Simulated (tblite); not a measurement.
**C4H11P2Si: geometry relaxation**

The run: geometry relaxation of C4H11P2Si, multiplicity 2. Method and program: GFN2-xTB geometry optimisation, gas phase (tblite 0.8.0).

It belongs to a series of runs on one base structure; here: H added to sp2 C.

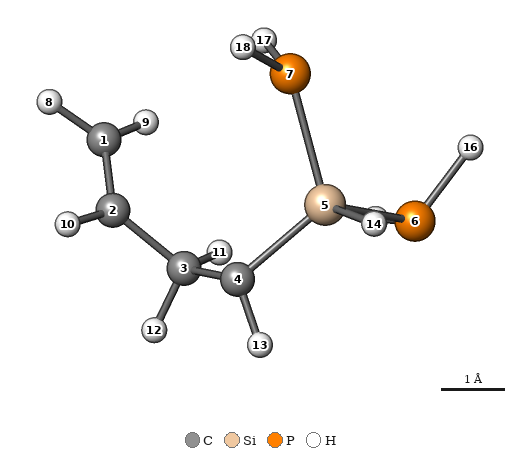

**Figure 1.** The input geometry (ball-and-stick view, seen on its broad side; atoms are numbered from 1 in the order of the input).

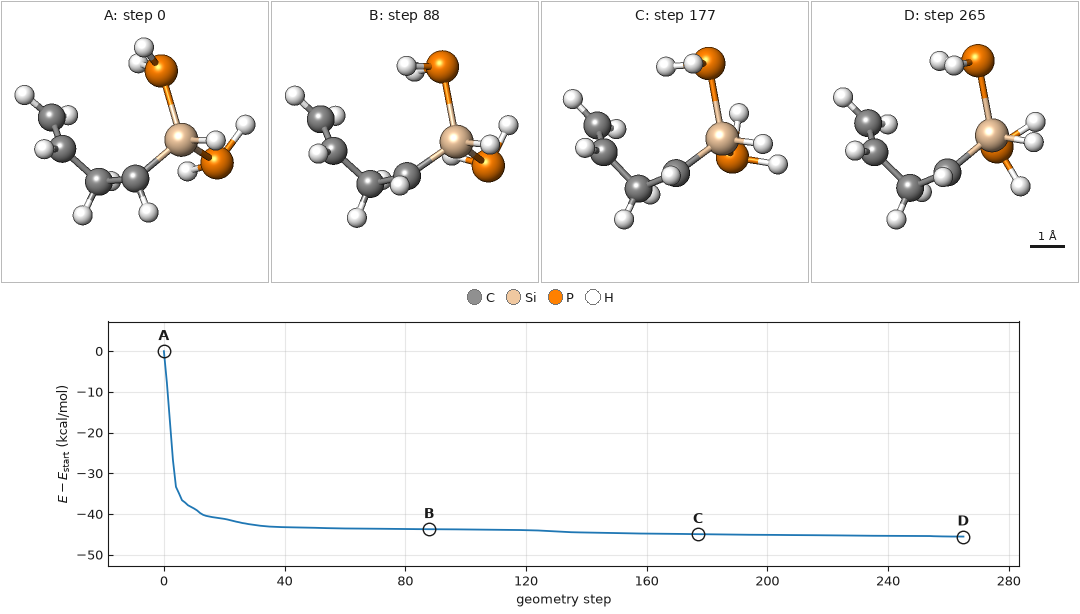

**Figure 2.** Frames of the relaxation (ball-and-stick view, seen at a tilt) above the curves, on which the letters mark them (steps are counted from 0).

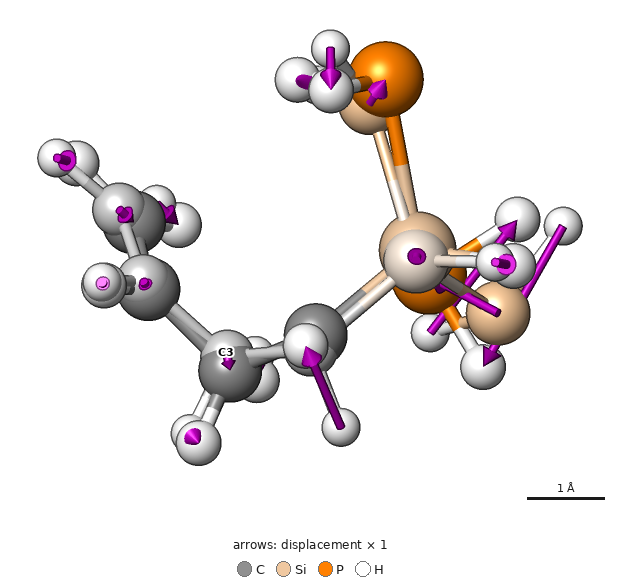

**Figure 3.** Start (faint) and end (solid) with the displacements as pink arrows, at true length (ball-and-stick view, seen at a tilt). The two geometries are laid on each other by the best rigid fit. After 265 geometry steps the energy has fallen by 45.5 kcal/mol. Largest force component: 1.9 eV/Å at the start, 0.006 eV/Å at the end. The atom that moves furthest after the best rigid fit is H16 (2.12 Å). Largest moves by element: H 2.12 Å, P 1.23 Å, C 0.32 Å, Si 0.31 Å. Among the contacts that change: Si5–P7 2.177 → 2.282 Å, P6–H16 1.481 → 1.382 Å, P6–H15 1.441 → 1.382 Å, P7–H17 1.434 → 1.383 Å. Among the angles that change: H17–P7–H18 115.8° → 92.6°, Si5–P7–H17 115.5° → 95.2°, Si5–P6–H15 112.9° → 94.8°. (Atoms are counted from 1 in the order of the input.)

The input and output of the run follow.

**Input file**
```
{"job": {"kind": "relax", "xc": "GFN2-xTB", "basis": "xTB"}, "charge": 0, "multiplicity": 2}
C     -1.925900     1.288800     0.824400
C     -2.022600     0.069500     0.263800
C     -1.204400    -0.323200    -0.917700
C     -0.307100    -1.474400    -0.657300
Si     1.376400    -1.038000    -0.024600
P      2.512800     0.133500    -1.538000
P      1.410000     0.126500     1.814200
H     -2.571900     1.443500     1.700200
H     -1.287300     2.047200     0.440700
H     -2.696600    -0.671600     0.716200
H     -0.684000     0.543800    -1.363900
H     -1.951500    -0.647400    -1.689300
H     -0.240200    -2.120700    -1.562400
H      2.172600    -2.277900     0.169500
H      1.784900     1.278500    -2.024700
H      3.689300     0.682600    -0.826200
H      1.021400     1.500600     1.681900
H      0.915300    -0.555000     2.981400
```

The first line tells a small driver script what to run in tblite; the rest is the geometry in Å.

Command:
```bash
OMP_NUM_THREADS=1 python <driver script> task.json out
```

**The program's output**
```
step      E/eV     max force
  0    -564.59822    2.309
  1    -564.93653    1.904
  2    -565.34254    1.976
  3    -565.75755    1.811
  4    -566.04295    1.130
  5    -566.11182    0.855
  6    -566.18506    0.571
  7    -566.20942    0.546
  8    -566.23914    0.349
  9    -566.25672    0.344
 10    -566.27376    0.405
 11    -566.29413    0.470
 12    -566.32167    0.323
 13    -566.34089    0.281
 14    -566.35194    0.197
 15    -566.35903    0.205
 16    -566.36500    0.173
 17    -566.36976    0.161
 18    -566.37411    0.159
 19    -566.37859    0.212
 20    -566.38383    0.246
 21    -566.39018    0.207
 22    -566.39811    0.240
 23    -566.40615    0.256
 24    -566.41399    0.252
 25    -566.42035    0.232
 26    -566.42815    0.168
 27    -566.43302    0.158
 28    -566.43934    0.150
 29    -566.44390    0.189
 30    -566.44896    0.181
 31    -566.45331    0.224
 32    -566.45736    0.204
 33    -566.46060    0.143
 34    -566.46370    0.135
 35    -566.46610    0.125
 36    -566.46772    0.096
 37    -566.46930    0.101
 38    -566.47051    0.082
 39    -566.47162    0.080
 40    -566.47257    0.072
 41    -566.47337    0.063
 42    -566.47398    0.047
 43    -566.47448    0.053
 44    -566.47501    0.058
 45    -566.47566    0.081
 46    -566.47636    0.075
 47    -566.47697    0.054
 48    -566.47746    0.056
 49    -566.47803    0.064
 50    -566.47888    0.089
 51    -566.48008    0.087
 52    -566.48131    0.070
 53    -566.48211    0.059
 54    -566.48256    0.048
 55    -566.48297    0.053
 56    -566.48349    0.056
 57    -566.48409    0.057
 58    -566.48475    0.054
 59    -566.48546    0.059
 60    -566.48616    0.068
 61    -566.48667    0.054
 62    -566.48690    0.028
 63    -566.48700    0.021
 64    -566.48711    0.027
 65    -566.48726    0.033
 66    -566.48745    0.037
 67    -566.48762    0.028
 68    -566.48778    0.029
 69    -566.48799    0.035
 70    -566.48834    0.053
 71    -566.48882    0.064
 72    -566.48931    0.049
 73    -566.48971    0.048
 74    -566.49009    0.060
 75    -566.49046    0.059
 76    -566.49081    0.053
 77    -566.49106    0.036
 78    -566.49127    0.033
 79    -566.49153    0.052
 80    -566.49197    0.077
 81    -566.49249    0.078
 82    -566.49287    0.046
 83    -566.49305    0.029
 84    -566.49317    0.026
 85    -566.49328    0.034
 86    -566.49346    0.026
 87    -566.49356    0.022
 88    -566.49365    0.022
 89    -566.49374    0.021
 90    -566.49389    0.028
 91    -566.49410    0.032
 92    -566.49436    0.036
 93    -566.49463    0.040
 94    -566.49487    0.043
 95    -566.49511    0.045
 96    -566.49540    0.041
 97    -566.49571    0.039
 98    -566.49599    0.045
 99    -566.49626    0.044
100    -566.49658    0.056
101    -566.49708    0.052
102    -566.49750    0.068
103    -566.49800    0.063
104    -566.49835    0.057
105    -566.49885    0.050
106    -566.49917    0.040
107    -566.49941    0.032
108    -566.49954    0.032
109    -566.49977    0.034
110    -566.50004    0.046
111    -566.50036    0.065
112    -566.50070    0.051
113    -566.50107    0.040
114    -566.50144    0.034
115    -566.50162    0.032
116    -566.50187    0.039
117    -566.50220    0.047
118    -566.50271    0.053
119    -566.50334    0.056
120    -566.50339    0.130
121    -566.50432    0.064
122    -566.50486    0.062
123    -566.50626    0.072
124    -566.50755    0.121
125    -566.50932    0.127
126    -566.51124    0.103
127    -566.51297    0.153
128    -566.51466    0.146
129    -566.51597    0.123
130    -566.51772    0.132
131    -566.51973    0.128
132    -566.52127    0.163
133    -566.52281    0.096
134    -566.52426    0.145
135    -566.52593    0.123
136    -566.52698    0.068
137    -566.52765    0.073
138    -566.52816    0.094
139    -566.52864    0.076
140    -566.52908    0.074
141    -566.52944    0.064
142    -566.52981    0.046
143    -566.53019    0.055
144    -566.53063    0.093
145    -566.53117    0.114
146    -566.53196    0.111
147    -566.53289    0.085
148    -566.53390    0.075
149    -566.53453    0.083
150    -566.53525    0.068
151    -566.53580    0.053
152    -566.53653    0.056
153    -566.53701    0.060
154    -566.53757    0.072
155    -566.53823    0.072
156    -566.53900    0.064
157    -566.53966    0.068
158    -566.54010    0.054
159    -566.53987    0.122
160    -566.54068    0.050
161    -566.54091    0.039
162    -566.54168    0.040
163    -566.54191    0.047
164    -566.54219    0.035
165    -566.54237    0.026
166    -566.54250    0.024
167    -566.54262    0.031
168    -566.54279    0.046
169    -566.54303    0.045
170    -566.54341    0.046
171    -566.54390    0.051
172    -566.54455    0.047
173    -566.54526    0.046
174    -566.54558    0.094
175    -566.54600    0.059
176    -566.54633    0.042
177    -566.54677    0.049
178    -566.54712    0.049
179    -566.54764    0.045
180    -566.54816    0.050
181    -566.54874    0.078
182    -566.54914    0.074
183    -566.54982    0.086
184    -566.55037    0.056
185    -566.55092    0.045
186    -566.55129    0.043
187    -566.55180    0.046
188    -566.55222    0.044
189    -566.55251    0.037
190    -566.55265    0.055
191    -566.55280    0.045
192    -566.55293    0.031
193    -566.55306    0.018
194    -566.55311    0.020
195    -566.55317    0.021
196    -566.55322    0.030
197    -566.55330    0.033
198    -566.55341    0.036
199    -566.55356    0.038
200    -566.55378    0.037
201    -566.55405    0.051
202    -566.55442    0.044
203    -566.55481    0.050
204    -566.55535    0.044
205    -566.55561    0.041
206    -566.55594    0.039
207    -566.55625    0.042
208    -566.55637    0.064
209    -566.55670    0.023
210    -566.55683    0.023
211    -566.55701    0.020
212    -566.55714    0.021
213    -566.55739    0.019
214    -566.55763    0.031
215    -566.55785    0.035
216    -566.55800    0.054
217    -566.55815    0.032
218    -566.55828    0.032
219    -566.55845    0.033
220    -566.55860    0.042
221    -566.55898    0.050
222    -566.55935    0.048
223    -566.55977    0.053
224    -566.56018    0.055
225    -566.56062    0.048
226    -566.56104    0.040
227    -566.56138    0.042
228    -566.56168    0.039
229    -566.56202    0.043
230    -566.56239    0.040
231    -566.56272    0.037
232    -566.56295    0.076
233    -566.56327    0.049
234    -566.56355    0.042
235    -566.56386    0.038
236    -566.56400    0.039
237    -566.56425    0.043
238    -566.56440    0.044
239    -566.56454    0.042
240    -566.56464    0.033
241    -566.56477    0.038
242    -566.56495    0.033
243    -566.56514    0.043
244    -566.56530    0.029
245    -566.56541    0.024
246    -566.56556    0.019
247    -566.56567    0.020
248    -566.56580    0.022
249    -566.56591    0.023
250    -566.56610    0.027
251    -566.56640    0.036
252    -566.56690    0.049
253    -566.56753    0.060
254    -566.56676    0.262
255    -566.56844    0.066
256    -566.56884    0.048
257    -566.57005    0.052
258    -566.57066    0.046
259    -566.57141    0.049
260    -566.57172    0.045
261    -566.57195    0.030
262    -566.57210    0.022
263    -566.57220    0.018
264    -566.57224    0.012
265    -566.57226    0.007
```

**Trajectory as extended XYZ (Å, eV, eV/Å), 6 of the 266 frames kept, from step=0 to step=265**
```
18
Properties=species:S:1:pos:R:3:forces:R:3 step=0 energy=-564.59822
C    -1.9259    1.2888    0.8244   -1.1830  -1.9500   0.3610
C    -2.0226    0.0695    0.2638    0.3470   1.4080   0.9790
C    -1.2044   -0.3232   -0.9177   -1.6910  -0.4010  -1.0540
C    -0.3071   -1.4744   -0.6573    0.8610  -0.1410  -1.4330
Si    1.3764   -1.0380   -0.0246   -0.5050  -0.6460   0.5550
P     2.5128    0.1335   -1.5380    1.3840   0.3200  -1.0790
P     1.4100    0.1265    1.8142    1.3820   0.6460   1.3850
H    -2.5719    1.4435    1.7002    0.5910   0.4830  -0.5130
H    -1.2873    2.0472    0.4407    0.1160   0.3490   0.0100
H    -2.6966   -0.6716    0.7162    0.4780   0.2830  -0.4420
H    -0.6840    0.5438   -1.3639   -0.0640  -0.1670   0.3630
H    -1.9515   -0.6474   -1.6893    0.3900   0.2300   0.2610
H    -0.2402   -2.1207   -1.5624   -0.2060   0.0710   0.7920
H     2.1726   -2.2779    0.1695   -0.0770   0.4000   0.0360
H     1.7849    1.2785   -2.0247    0.5460  -0.4560   1.0270
H     3.6893    0.6826   -0.8262   -1.5900  -0.0310  -0.4710
H     1.0214    1.5006    1.6819   -0.4440  -1.3500   0.3460
H     0.9153   -0.5550    2.9814   -0.3350   0.9550  -1.1220
18
Properties=species:S:1:pos:R:3:forces:R:3 step=53 energy=-566.48211
C    -1.9332    1.2470    0.8472   -0.0170   0.0200   0.0070
C    -1.9511    0.0706    0.2498    0.0310   0.0170   0.0230
C    -1.1968   -0.2361   -1.0192   -0.0140  -0.0110  -0.0010
C    -0.2136   -1.3172   -0.7315    0.0120   0.0180  -0.0020
Si    1.5043   -1.0180   -0.1470    0.0280   0.0210  -0.0010
P     2.7180    0.1727   -1.6507   -0.0400  -0.0090  -0.0100
P     1.6462    0.1152    1.8335    0.0080  -0.0090  -0.0040
H    -2.4456    1.4257    1.7770   -0.0500  -0.0030  -0.0020
H    -1.4203    2.0946    0.4217    0.0370  -0.0030   0.0050
H    -2.4856   -0.7624    0.6870    0.0220  -0.0020  -0.0250
H    -0.6985    0.6714   -1.3698   -0.0050  -0.0400   0.0000
H    -1.9110   -0.5653   -1.7807    0.0080  -0.0120  -0.0130
H    -0.6235   -2.3149   -0.6653   -0.0130   0.0110   0.0060
H     2.2388   -2.2693    0.0632   -0.0180  -0.0540   0.0160
H     1.8373    1.2370   -1.7013   -0.0120   0.0400  -0.0060
H     3.4907    0.7987   -0.6866    0.0160   0.0150   0.0060
H     0.8607    1.1806    1.4296    0.0100  -0.0070   0.0080
H     0.5745   -0.5239    2.4314   -0.0020   0.0090  -0.0080
18
Properties=species:S:1:pos:R:3:forces:R:3 step=106 energy=-566.49917
C    -1.9735    1.2428    0.7475   -0.0040   0.0000  -0.0040
C    -2.0726    0.0897    0.1138    0.0170  -0.0050   0.0060
C    -1.2036   -0.3056   -1.0522   -0.0110   0.0010  -0.0010
C    -0.2471   -1.3422   -0.5825   -0.0020  -0.0200  -0.0070
Si    1.5039   -0.9964   -0.1400    0.0210  -0.0060   0.0020
P     2.4317    0.3701   -1.6917   -0.0290  -0.0100  -0.0180
P     1.8625   -0.0049    1.8921   -0.0310  -0.0190   0.0060
H    -2.5943    1.4846    1.5939    0.0130  -0.0010  -0.0030
H    -1.2769    2.0038    0.4335   -0.0110   0.0040   0.0010
H    -2.7699   -0.6682    0.4462    0.0080   0.0210  -0.0040
H    -0.6721    0.5663   -1.4396   -0.0020  -0.0050   0.0060
H    -1.8408   -0.7128   -1.8440   -0.0080  -0.0010  -0.0060
H    -0.6866   -2.2961   -0.3228    0.0190   0.0350   0.0050
H     2.2814   -2.2409   -0.0860    0.0130   0.0010   0.0070
H     1.7691    1.5092   -1.2676    0.0050   0.0070   0.0100
H     3.5307    0.6669   -0.9040    0.0130   0.0040  -0.0060
H     1.2092    1.1796    1.5901   -0.0200  -0.0210   0.0000
H     0.7404   -0.5396    2.5017    0.0100   0.0140   0.0050
18
Properties=species:S:1:pos:R:3:forces:R:3 step=159 energy=-566.53987
C    -1.8314    1.3552    0.5436    0.0060   0.0070   0.0000
C    -2.0162    0.1341    0.0789    0.0120   0.0030  -0.0200
C    -1.2362   -0.4387   -1.0772   -0.0070   0.0050  -0.0200
C    -0.2294   -1.3859   -0.5301   -0.0430  -0.0150   0.0060
Si    1.4766   -0.8499   -0.0871   -0.0310   0.0400  -0.0670
P     1.9948    0.8000   -1.5476    0.1090   0.0180   0.0510
P     1.6966    0.0368    2.0064    0.0080  -0.0280   0.0120
H    -2.3813    1.7347    1.3882   -0.0100   0.0140   0.0090
H    -1.1280    2.0319    0.0838   -0.0030  -0.0020   0.0070
H    -2.7216   -0.5402    0.5457    0.0160  -0.0020   0.0120
H    -0.7325    0.3712   -1.6126   -0.0150   0.0050   0.0000
H    -1.9291   -0.9445   -1.7571    0.0450  -0.0380   0.0260
H    -0.6111   -2.3376   -0.1875    0.0060   0.0030   0.0000
H     2.4268   -1.9709   -0.1137    0.0050  -0.0080   0.0050
H     2.3383    1.7271   -0.5676    0.0090  -0.0790  -0.0730
H     3.3103    0.3964   -1.7120   -0.0850   0.0580   0.0240
H     0.5845    0.8517    1.8988   -0.0100   0.0150   0.0210
H     0.9799   -0.9653    2.6356   -0.0130   0.0050   0.0060
18
Properties=species:S:1:pos:R:3:forces:R:3 step=212 energy=-566.55714
C    -1.7335    1.4588    0.3048    0.0010  -0.0100   0.0130
C    -1.9048    0.1709    0.0722    0.0060   0.0180  -0.0080
C    -1.2476   -0.5575   -1.0734    0.0060  -0.0130  -0.0040
C    -0.1707   -1.4197   -0.5191    0.0060   0.0020  -0.0040
Si    1.4649   -0.7453   -0.0057    0.0000   0.0050   0.0160
P     1.7902    1.1749   -1.1442    0.0060   0.0170  -0.0020
P     1.5800   -0.1744    2.2037    0.0000  -0.0020  -0.0160
H    -2.1941    1.9543    1.1434   -0.0050   0.0010   0.0030
H    -1.1260    2.0715   -0.3426   -0.0050   0.0000   0.0130
H    -2.5005   -0.4436    0.7340   -0.0060  -0.0050  -0.0080
H    -0.8217    0.1820   -1.7573    0.0020   0.0020   0.0010
H    -1.9926   -1.1576   -1.6002   -0.0140  -0.0080  -0.0130
H    -0.4590   -2.4155   -0.2136   -0.0060   0.0040   0.0070
H     2.5245   -1.7561   -0.1684    0.0030   0.0090   0.0150
H     2.8492    1.5975   -0.3594    0.0030  -0.0130  -0.0120
H     2.6328    0.6148   -2.0847   -0.0020  -0.0070  -0.0010
H     0.4961    0.6845    2.1623    0.0060   0.0020   0.0030
H     0.8041   -1.2333    2.6365   -0.0020  -0.0020  -0.0030
18
Properties=species:S:1:pos:R:3:forces:R:3 step=265 energy=-566.57226
C    -1.8150    1.3237    0.4643    0.0010  -0.0010   0.0000
C    -1.9710    0.0902    0.0209   -0.0010   0.0060   0.0000
C    -1.1657   -0.4888   -1.1154    0.0020  -0.0020   0.0060
C    -0.1226   -1.3622   -0.5164    0.0020  -0.0030   0.0030
Si    1.4963   -0.7005    0.0619    0.0030   0.0000   0.0040
P     1.9087    1.1687   -1.1310   -0.0030   0.0050   0.0010
P     1.5370   -0.0377    2.2453   -0.0030  -0.0030  -0.0030
H    -2.3812    1.7088    1.2963    0.0010  -0.0050  -0.0040
H    -1.1174    2.0034    0.0002   -0.0050   0.0000   0.0010
H    -2.6599   -0.5935    0.4987   -0.0010   0.0040  -0.0020
H    -0.6985    0.3262   -1.6756   -0.0020   0.0010  -0.0030
H    -1.8225   -1.0604   -1.7761    0.0020   0.0020  -0.0010
H    -0.4435   -2.3492   -0.2138   -0.0010   0.0000   0.0010
H     2.5405   -1.7375   -0.0106   -0.0010  -0.0010   0.0000
H     3.2061    1.3127   -0.6762    0.0010  -0.0020  -0.0050
H     2.3151    0.4836   -2.2600    0.0030  -0.0010   0.0000
H     0.5465    0.9173    2.1060   -0.0020  -0.0040   0.0060
H     0.6384   -0.9985    2.6699    0.0050   0.0020  -0.0010
```

**Key numbers**

- outcome: converged
- total energy: −566.5723 eV
- hardware: 1 CPU thread, shared host
- wall time: 2.6 s
- peak memory: 0.18 GiB

Hardware: one thread of Arm Neoverse V1. The machine was shared with other jobs.
